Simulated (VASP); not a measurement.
**Run report: MgTi3O4, geometry relaxation (part 1 of 8)**

The run: geometry relaxation of MgTi3O4 (P6/mmm, 8 atoms in the cell). Method and program: Kohn-Sham DFT of a periodic cell, PBE, VASP PAW PBE potentials, recommended, no spin polarisation (VASP 6.6.1).

The structure was built on a prototype by a generator; it need not be a known phase. The run did not end well.

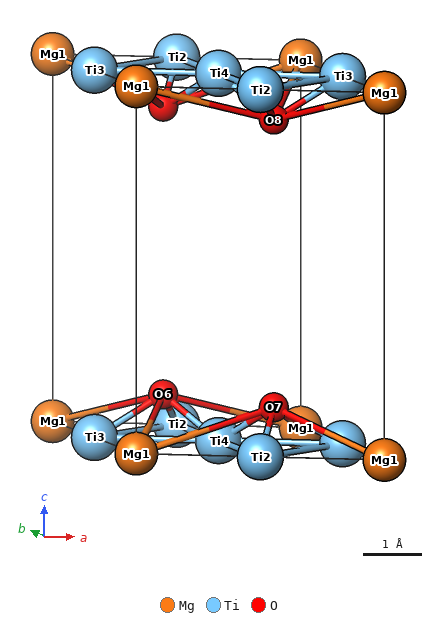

The input geometry (ball-and-stick view of the cell of the calculation, seen slightly off an axis; atoms are numbered from 1 in the order of the input). An atom can appear more than once, as a periodic image.

## INCAR
```
PREC     = Normal         # precision mode
ENCUT    = 520            # plane-wave cutoff, eV
EDIFF    = 1E-4           # SCF threshold, eV
ISMEAR   = 0              # smearing method
SIGMA    = 0.15           # smearing width, eV
LREAL    = F              # projectors in reciprocal space
LASPH    = T              # aspherical terms in the spheres
NELM     = 60             # most SCF steps
ALGO     = Fast           # electronic algorithm
ISIF     = 3              # what is computed and relaxed
LWAVE    = F              # write WAVECAR
LCHARG   = F              # write CHGCAR
GGA      = PE             # functional
IBRION   = 2              # ionic algorithm
NSW      = 24             # ionic steps
EDIFFG   = -0.08          # ionic threshold
```

## KPOINTS
```
Automatic mesh
0
Gamma
  4 4 2
```

## POSCAR
```
MgTi3O4
1.0
    4.4210631400      0.0000000000      0.0000000000
   -2.2105315700      3.8287529900      0.0000000000
    0.0000000000      0.0000000000      6.4948002100
Mg Ti O
1 3 4
Direct
    0.0000000000      0.0000000000      0.0000000000
    0.5000000000      0.0000000000      0.0000000000
    0.0000000000      0.5000000000      0.0000000000
    0.5000000000      0.5000000000      0.0000000000
    0.3333333300      0.6666666700      0.8916986300
    0.3333333300      0.6666666700      0.1083013700
    0.6666666700      0.3333333300      0.1083013700
    0.6666666700      0.3333333300      0.8916986300
```

Run on 1 thread of Intel Xeon (Sapphire Rapids), 64 GiB of memory available, shared host.

Command:
```bash
cat potpaw_PBE.64/Mg/POTCAR potpaw_PBE.64/Ti_sv/POTCAR potpaw_PBE.64/O/POTCAR > POTCAR
mpirun -np 1 vasp_std > vasp.out
```

## OSZICAR
```
N       E                     dE             d eps       ncg     rms          rms(c)
DAV:   1     0.118959566519E+04    0.11896E+04   -0.34209E+04   600   0.195E+03
DAV:   2     0.187929471600E+03   -0.10017E+04   -0.97888E+03   694   0.617E+02
DAV:   3     0.181837728491E+02   -0.16975E+03   -0.16541E+03   957   0.252E+02
DAV:   4     0.326081319081E+01   -0.14923E+02   -0.14827E+02   872   0.706E+01
DAV:   5     0.246731620944E+01   -0.79350E+00   -0.79298E+00   866   0.147E+01    0.140E+02
RMM:   6     0.237501206203E+02    0.21283E+02   -0.74850E+01   673   0.493E+01    0.584E+01
RMM:   7     0.235410301500E+02   -0.20909E+00   -0.29497E+01   750   0.380E+01    0.423E+01
RMM:   8     0.220188548400E+02   -0.15222E+01   -0.20929E+01   862   0.209E+01    0.661E+00
RMM:   9     0.226106725890E+02    0.59182E+00   -0.41852E+00   723   0.125E+01    0.276E+00
RMM:  10     0.224919369138E+02   -0.11874E+00   -0.12147E+00   853   0.620E+00    0.262E+00
RMM:  11     0.224446246210E+02   -0.47312E-01   -0.49485E-01   896   0.336E+00    0.190E+00
RMM:  12     0.224256318043E+02   -0.18993E-01   -0.20607E-01   864   0.270E+00    0.476E-01
RMM:  13     0.224201717321E+02   -0.54601E-02   -0.94113E-02   846   0.161E+00    0.471E-01
RMM:  14     0.224148360591E+02   -0.53357E-02   -0.49539E-02   875   0.101E+00    0.238E-01
RMM:  15     0.224113044481E+02   -0.35316E-02   -0.36066E-02   802   0.735E-01    0.178E-01
RMM:  16     0.224100229030E+02   -0.12815E-02   -0.11952E-02   686   0.418E-01    0.202E-01
RMM:  17     0.224091940051E+02   -0.82890E-03   -0.81528E-03   590   0.292E-01    0.201E-01
RMM:  18     0.224087849769E+02   -0.40903E-03   -0.45495E-03   524   0.201E-01    0.256E-01
RMM:  19     0.224083503970E+02   -0.43458E-03   -0.42996E-03   607   0.281E-01    0.100E-01
RMM:  20     0.224081098844E+02   -0.24051E-03   -0.25421E-03   478   0.150E-01    0.103E-01
RMM:  21     0.224079334062E+02   -0.17648E-03   -0.19533E-03   468   0.128E-01    0.716E-02
RMM:  22     0.224078332935E+02   -0.10011E-03   -0.12307E-03   407   0.102E-01    0.511E-02
RMM:  23     0.224077580068E+02   -0.75287E-04   -0.94544E-04   427   0.906E-02
   1 F= 0.22407758E+02 E0= 0.22409315E+02  d E =0.224078E+02
       N       E                     dE             d eps       ncg     rms          rms(c)
DAV:   1    -0.151298520547E+04   -0.15354E+04   -0.30068E+04  1025   0.488E+02    0.164E+02
RMM:   2     0.349600273320E+03    0.18626E+04   -0.13114E+03   742   0.191E+02    0.109E+02
RMM:   3     0.222982823046E+04    0.18802E+04   -0.13076E+03  1069   0.258E+02    0.572E+01
RMM:   4     0.231161803588E+04    0.81790E+02   -0.53402E+02  1017   0.134E+02    0.418E+01
RMM:   5     0.258951982617E+04    0.27790E+03   -0.54031E+02   915   0.150E+02    0.658E+01
RMM:   6     0.258722302874E+04   -0.22968E+01   -0.13174E+02  1063   0.882E+01    0.633E+01
RMM:   7     0.259725949992E+04    0.10036E+02   -0.61359E+01  1083   0.780E+01    0.472E+01
RMM:   8     0.279913005143E+04    0.20187E+03    0.71726E+01  1068   0.925E+01    0.655E+01
RMM:   9     0.283607929394E+04    0.36949E+02    0.18215E+02  1085   0.904E+01    0.588E+01
RMM:  10     0.285167615656E+04    0.15597E+02    0.82276E+01  1085   0.873E+01    0.457E+01
RMM:  11     0.286406915775E+04    0.12393E+02   -0.28574E+01  1083   0.936E+01    0.223E+01
RMM:  12     0.285442507815E+04   -0.96441E+01   -0.14363E+02  1074   0.108E+02    0.320E+01
RMM:  13     0.285764792858E+04    0.32229E+01   -0.98216E+00  1085   0.974E+01    0.211E+01
RMM:  14     0.285967937881E+04    0.20315E+01   -0.83443E+00  1082   0.920E+01    0.189E+01
RMM:  15     0.286916920225E+04    0.94898E+01    0.52350E+01  1081   0.853E+01    0.111E+01
RMM:  16     0.286826786591E+04   -0.90134E+00   -0.17287E+01  1085   0.813E+01    0.496E+00
RMM:  17     0.286497569224E+04   -0.32922E+01   -0.39486E+01  1085   0.788E+01    0.420E+00
RMM:  18     0.285879878160E+04   -0.61769E+01   -0.65387E+01  1085   0.785E+01    0.702E+00
RMM:  19     0.285323380218E+04   -0.55650E+01   -0.63792E+01  1084   0.760E+01    0.781E+00
RMM:  20     0.285007183306E+04   -0.31620E+01   -0.41036E+01  1084   0.734E+01    0.754E+00
RMM:  21     0.284389889057E+04   -0.61729E+01   -0.59886E+01  1082   0.734E+01    0.547E+00
RMM:  22     0.284073993491E+04   -0.31590E+01   -0.48931E+01  1082   0.704E+01    0.348E+00
RMM:  23     0.283617423269E+04   -0.45657E+01   -0.52445E+01  1083   0.688E+01    0.333E+00
RMM:  24     0.283082745960E+04   -0.53468E+01   -0.57735E+01  1082   0.679E+01    0.362E+00
RMM:  25     0.282674499976E+04   -0.40825E+01   -0.54900E+01  1083   0.655E+01    0.225E+00
RMM:  26     0.282216125172E+04   -0.45837E+01   -0.51116E+01  1082   0.643E+01    0.240E+00
RMM:  27     0.281652506855E+04   -0.56362E+01   -0.53105E+01  1082   0.641E+01    0.392E+00
RMM:  28     0.281083105825E+04   -0.56940E+01   -0.56256E+01  1082   0.639E+01    0.481E+00
RMM:  29     0.280496288866E+04   -0.58682E+01   -0.60905E+01  1083   0.633E+01    0.524E+00
RMM:  30     0.279926648745E+04   -0.56964E+01   -0.57892E+01  1082   0.629E+01    0.590E+00
RMM:  31     0.279393626715E+04   -0.53302E+01   -0.56089E+01  1083   0.621E+01    0.634E+00
RMM:  32     0.278878378982E+04   -0.51525E+01   -0.54464E+01  1083   0.614E+01    0.682E+00
RMM:  33     0.278392897693E+04   -0.48548E+01   -0.52505E+01  1082   0.606E+01    0.721E+00
RMM:  34     0.277897069037E+04   -0.49583E+01   -0.51563E+01  1082   0.599E+01    0.769E+00
RMM:  35     0.277421023443E+04   -0.47605E+01   -0.50764E+01  1082   0.593E+01    0.808E+00
RMM:  36     0.276929573447E+04   -0.49145E+01   -0.50779E+01  1081   0.587E+01    0.854E+00
RMM:  37     0.276457958139E+04   -0.47162E+01   -0.49065E+01  1082   0.582E+01    0.896E+00
RMM:  38     0.275991561535E+04   -0.46640E+01   -0.48488E+01  1082   0.576E+01    0.939E+00
RMM:  39     0.275526112197E+04   -0.46545E+01   -0.48468E+01  1081   0.571E+01    0.979E+00
RMM:  40     0.275066514303E+04   -0.45960E+01   -0.47582E+01  1078   0.566E+01    0.102E+01
RMM:  41     0.274617533695E+04   -0.44898E+01   -0.46698E+01  1080   0.562E+01    0.106E+01
RMM:  42     0.274192445860E+04   -0.42509E+01   -0.44872E+01  1080   0.557E+01    0.110E+01
RMM:  43     0.273751355544E+04   -0.44109E+01   -0.44238E+01  1080   0.553E+01    0.115E+01
RMM:  44     0.273372561255E+04   -0.37879E+01   -0.41311E+01  1080   0.548E+01    0.119E+01
RMM:  45     0.272980003001E+04   -0.39256E+01   -0.40321E+01  1080   0.544E+01    0.123E+01
RMM:  46     0.272681572817E+04   -0.29843E+01   -0.36394E+01  1078   0.539E+01    0.126E+01
RMM:  47     0.272298281572E+04   -0.38329E+01   -0.37323E+01  1080   0.535E+01    0.131E+01
RMM:  48     0.272217713521E+04   -0.80568E+00   -0.28402E+01  1080   0.527E+01    0.130E+01
RMM:  49     0.272150939437E+04   -0.66774E+00   -0.25452E+01  1080   0.518E+01    0.129E+01
RMM:  50     0.271900939573E+04   -0.25000E+01   -0.27470E+01  1079   0.513E+01    0.132E+01
RMM:  51     0.271959075746E+04    0.58136E+00   -0.22671E+01  1081   0.504E+01    0.128E+01
RMM:  52     0.271670281674E+04   -0.28879E+01   -0.24575E+01  1080   0.502E+01    0.132E+01
RMM:  53     0.271432742148E+04   -0.23754E+01   -0.25449E+01  1080   0.496E+01    0.134E+01
RMM:  54     0.271199491681E+04   -0.23325E+01   -0.25002E+01  1078   0.492E+01    0.137E+01
RMM:  55     0.270957059558E+04   -0.24243E+01   -0.25362E+01  1080   0.488E+01    0.140E+01
RMM:  56     0.270709825095E+04   -0.24723E+01   -0.24834E+01  1080   0.485E+01    0.143E+01
RMM:  57     0.270409545816E+04   -0.30028E+01   -0.26593E+01  1081   0.482E+01    0.148E+01
RMM:  58     0.270165207669E+04   -0.24434E+01   -0.25576E+01  1080   0.479E+01    0.151E+01
RMM:  59     0.269934309422E+04   -0.23090E+01   -0.24202E+01  1081   0.475E+01    0.154E+01
RMM:  60     0.269726038248E+04   -0.20827E+01   -0.22640E+01  1081   0.472E+01
   2 F= 0.26972604E+04 E0= 0.26972681E+04  d E =0.267485E+04
       N       E                     dE             d eps       ncg     rms          rms(c)
DAV:   1    -0.137041728239E+04   -0.40698E+04   -0.27939E+04  1184   0.171E+02    0.164E+02
RMM:   2     0.101868141179E+04    0.23891E+04   -0.14121E+03   840   0.140E+02    0.925E+01
RMM:   3     0.449700845010E+04    0.34783E+04    0.40716E+02  1031   0.919E+01    0.238E+01
RMM:   4     0.570270757094E+04    0.12057E+04    0.95544E+02  1058   0.959E+01    0.145E+01
RMM:   5     0.679529328711E+04    0.10926E+04    0.11846E+03  1034   0.117E+02    0.997E+00
RMM:   6     0.705291106985E+04    0.25762E+03    0.82699E+02   997   0.959E+01    0.680E+00
RMM:   7     0.716986038818E+04    0.11695E+03    0.46998E+02   956   0.802E+01    0.506E+00
RMM:   8     0.720227300815E+04    0.32413E+02    0.26310E+02   988   0.576E+01    0.379E+00
RMM:   9     0.723644623575E+04    0.34173E+02    0.21687E+02   966   0.552E+01    0.163E+00
RMM:  10     0.725057466559E+04    0.14128E+02    0.15949E+02   994   0.446E+01    0.147E+00
RMM:  11     0.726321296124E+04    0.12638E+02    0.11156E+02   974   0.410E+01    0.103E+00
RMM:  12     0.727100604104E+04    0.77931E+01    0.75466E+01   985   0.364E+01    0.848E-01
RMM:  13     0.727664258081E+04    0.56365E+01    0.54435E+01   971   0.342E+01    0.327E-01
RMM:  14     0.728066726107E+04    0.40247E+01    0.41769E+01  1001   0.308E+01    0.321E-01
RMM:  15     0.728471490379E+04    0.40476E+01    0.41536E+01   982   0.288E+01    0.214E-01
RMM:  16     0.728755303928E+04    0.28381E+01    0.29487E+01   980   0.266E+01    0.135E-01
RMM:  17     0.728872312611E+04    0.11701E+01    0.12399E+01  1026   0.246E+01    0.135E-01
RMM:  18     0.728960919985E+04    0.88607E+00    0.90264E+00   967   0.234E+01    0.985E-02
RMM:  19     0.729017979110E+04    0.57059E+00    0.59921E+00   999   0.223E+01    0.877E-02
RMM:  20     0.729098878041E+04    0.80899E+00    0.82148E+00   969   0.215E+01    0.616E-02
RMM:  21     0.729139069368E+04    0.40191E+00    0.42823E+00   890   0.205E+01    0.621E-02
RMM:  22     0.729191724316E+04    0.52655E+00    0.53801E+00   918   0.198E+01    0.424E-02
RMM:  23     0.729214433182E+04    0.22709E+00    0.24198E+00   865   0.190E+01    0.632E-02
RMM:  24     0.729252004238E+04    0.37571E+00    0.38428E+00   868   0.183E+01    0.701E-02
RMM:  25     0.729270417064E+04    0.18413E+00    0.19315E+00   851   0.177E+01    0.810E-02
RMM:  26     0.729297724956E+04    0.27308E+00    0.28078E+00   793   0.171E+01    0.119E-01
RMM:  27     0.729312149605E+04    0.14425E+00    0.14986E+00   778   0.165E+01    0.133E-01
RMM:  28     0.729336108702E+04    0.23959E+00    0.24470E+00   788   0.160E+01    0.161E-01
RMM:  29     0.729344142923E+04    0.80342E-01    0.88523E-01   754   0.155E+01    0.187E-01
RMM:  30     0.729358521806E+04    0.14379E+00    0.14629E+00   790   0.150E+01    0.205E-01
RMM:  31     0.729367619588E+04    0.90978E-01    0.94881E-01   751   0.146E+01    0.230E-01
RMM:  32     0.729382004170E+04    0.14385E+00    0.14283E+00   792   0.142E+01    0.240E-01
RMM:  33     0.729389575560E+04    0.75714E-01    0.72819E-01   798   0.138E+01    0.247E-01
RMM:  34     0.729405679662E+04    0.16104E+00    0.16427E+00   785   0.134E+01    0.267E-01
RMM:  35     0.729407445075E+04    0.17654E-01    0.17459E-01   776   0.131E+01    0.277E-01
RMM:  36     0.729419960654E+04    0.12516E+00    0.12881E+00   747   0.127E+01    0.298E-01
RMM:  37     0.729422095364E+04    0.21347E-01    0.26874E-01   724   0.124E+01    0.323E-01
RMM:  38     0.729433123176E+04    0.11028E+00    0.11290E+00   743   0.121E+01    0.342E-01
RMM:  39     0.729435480158E+04    0.23570E-01    0.27060E-01   711   0.118E+01    0.361E-01
RMM:  40     0.729448167740E+04    0.12688E+00    0.12837E+00   719   0.116E+01    0.377E-01
RMM:  41     0.729451834423E+04    0.36667E-01    0.38376E-01   694   0.113E+01    0.392E-01
RMM:  42     0.729460728348E+04    0.88939E-01    0.97388E-01   718   0.111E+01    0.419E-01
RMM:  43     0.729465682360E+04    0.49540E-01    0.53007E-01   695   0.108E+01    0.437E-01
RMM:  44     0.729476161064E+04    0.10479E+00    0.10580E+00   681   0.106E+01    0.451E-01
RMM:  45     0.729481614206E+04    0.54531E-01    0.56334E-01   682   0.104E+01    0.466E-01
RMM:  46     0.729492074728E+04    0.10461E+00    0.10815E+00   684   0.102E+01    0.483E-01
RMM:  47     0.729500118717E+04    0.80440E-01    0.82913E-01   697   0.999E+00    0.499E-01
RMM:  48     0.729512125560E+04    0.12007E+00    0.12158E+00   653   0.981E+00    0.512E-01
RMM:  49     0.729519833477E+04    0.77079E-01    0.78693E-01   678   0.962E+00    0.526E-01
RMM:  50     0.729530935265E+04    0.11102E+00    0.11235E+00   677   0.946E+00    0.538E-01
RMM:  51     0.729538783051E+04    0.78478E-01    0.80235E-01   693   0.930E+00    0.552E-01
RMM:  52     0.729552169396E+04    0.13386E+00    0.12744E+00   695   0.915E+00    0.555E-01
RMM:  53     0.729561773813E+04    0.96044E-01    0.94147E-01   697   0.901E+00    0.564E-01
RMM:  54     0.729575296796E+04    0.13523E+00    0.13216E+00   689   0.887E+00    0.571E-01
RMM:  55     0.729583383211E+04    0.80864E-01    0.82654E-01   662   0.872E+00    0.583E-01
RMM:  56     0.729596503845E+04    0.13121E+00    0.12993E+00   661   0.859E+00    0.593E-01
RMM:  57     0.729607138910E+04    0.10635E+00    0.10735E+00   679   0.847E+00    0.604E-01
RMM:  58     0.729621399551E+04    0.14261E+00    0.14791E+00   657   0.835E+00    0.620E-01
RMM:  59     0.729629548198E+04    0.81486E-01    0.81244E-01   663   0.825E+00    0.629E-01
RMM:  60     0.729645338951E+04    0.15791E+00    0.15958E+00   656   0.815E+00
   3 F= 0.72964534E+04 E0= 0.72965587E+04  d E =0.727405E+04
       N       E                     dE             d eps       ncg     rms          rms(c)
DAV:   1     0.166967960269E+04   -0.56266E+04   -0.30049E+04  1072   0.271E+01    0.852E+01
RMM:   2     0.322351666114E+04    0.15538E+04   -0.73872E+02   841   0.102E+02    0.290E+01
RMM:   3     0.461724359684E+04    0.13937E+04   -0.35292E+02   888   0.495E+01    0.722E+00
RMM:   4     0.476907417192E+04    0.15183E+03   -0.81545E+01   901   0.261E+01    0.341E+00
RMM:   5     0.485351726062E+04    0.84443E+02   -0.47673E+01   885   0.174E+01    0.187E+00
RMM:   6     0.487129068651E+04    0.17773E+02    0.13967E+01   844   0.119E+01    0.927E-01
RMM:   7     0.487006417601E+04   -0.12265E+01   -0.91913E+00   909   0.692E+00    0.581E-01
RMM:   8     0.487051401067E+04    0.44983E+00   -0.87534E+00   916   0.564E+00    0.330E-01
RMM:   9     0.486972038703E+04   -0.79362E+00   -0.47678E+00   930   0.477E+00    0.259E-01
RMM:  10     0.486948205468E+04   -0.23833E+00   -0.18378E+00   999   0.390E+00    0.246E-01
RMM:  11     0.486955997972E+04    0.77925E-01    0.24992E-01  1000   0.343E+00    0.338E-01
RMM:  12     0.486928534148E+04   -0.27464E+00   -0.20192E+00   911   0.326E+00    0.156E-01
RMM:  13     0.486943068963E+04    0.14535E+00    0.16439E+00   999   0.271E+00    0.131E-01
RMM:  14     0.486967443647E+04    0.24375E+00    0.26059E+00  1012   0.240E+00    0.124E-01
RMM:  15     0.486995533493E+04    0.28090E+00    0.28710E+00  1025   0.221E+00    0.127E-01
RMM:  16     0.487019638007E+04    0.24105E+00    0.23824E+00   984   0.210E+00    0.108E-01
RMM:  17     0.487018607905E+04   -0.10301E-01   -0.13008E-01   957   0.224E+00    0.506E-02
RMM:  18     0.487051765049E+04    0.33157E+00    0.34352E+00   983   0.188E+00    0.259E-02
RMM:  19     0.487067391979E+04    0.15627E+00    0.17076E+00   969   0.174E+00    0.280E-02
RMM:  20     0.487086585059E+04    0.19193E+00    0.19815E+00   978   0.164E+00    0.324E-02
RMM:  21     0.487102810299E+04    0.16225E+00    0.17384E+00   910   0.159E+00    0.510E-02
RMM:  22     0.487114969580E+04    0.12159E+00    0.11613E+00   938   0.154E+00    0.395E-02
RMM:  23     0.487128057264E+04    0.13088E+00    0.13065E+00   949   0.148E+00    0.326E-02
RMM:  24     0.487144834979E+04    0.16778E+00    0.17491E+00   907   0.141E+00    0.390E-02
RMM:  25     0.487154230499E+04    0.93955E-01    0.94072E-01   935   0.138E+00    0.350E-02
RMM:  26     0.487167134330E+04    0.12904E+00    0.13474E+00   932   0.131E+00    0.372E-02
RMM:  27     0.487177036969E+04    0.99026E-01    0.10906E+00   884   0.128E+00    0.421E-02
RMM:  28     0.487185180148E+04    0.81432E-01    0.88308E-01   869   0.123E+00    0.427E-02
RMM:  29     0.487190928891E+04    0.57487E-01    0.61612E-01   877   0.120E+00    0.417E-02
RMM:  30     0.487197887791E+04    0.69589E-01    0.76538E-01   775   0.116E+00    0.451E-02
RMM:  31     0.487202198984E+04    0.43112E-01    0.43298E-01   842   0.113E+00    0.463E-02
RMM:  32     0.487206298909E+04    0.40999E-01    0.42108E-01   851   0.110E+00    0.475E-02
RMM:  33     0.487208259244E+04    0.19603E-01    0.21868E-01   773   0.107E+00    0.501E-02
RMM:  34     0.487210216394E+04    0.19572E-01    0.21841E-01   755   0.105E+00    0.530E-02
RMM:  35     0.487210732109E+04    0.51571E-02    0.57842E-02   771   0.103E+00    0.553E-02
RMM:  36     0.487211007215E+04    0.27511E-02    0.78285E-03   832   0.101E+00    0.552E-02
RMM:  37     0.487211558360E+04    0.55115E-02    0.59627E-02   777   0.997E-01    0.578E-02
RMM:  38     0.487211959382E+04    0.40102E-02    0.44088E-02   763   0.978E-01    0.596E-02
RMM:  39     0.487210664354E+04   -0.12950E-01   -0.17188E-01   840   0.969E-01    0.586E-02
RMM:  40     0.487208827677E+04   -0.18367E-01   -0.26257E-01   920   0.958E-01    0.573E-02
RMM:  41     0.487208570707E+04   -0.25697E-02   -0.52438E-02   848   0.931E-01    0.589E-02
```

Timing: the PBE cell relaxation behind this (8 atoms in its input) lasted 34 min of wall time on one MPI rank of Intel Xeon Platinum 8488C (Sapphire Rapids). The machine was shared, so the time is rough.
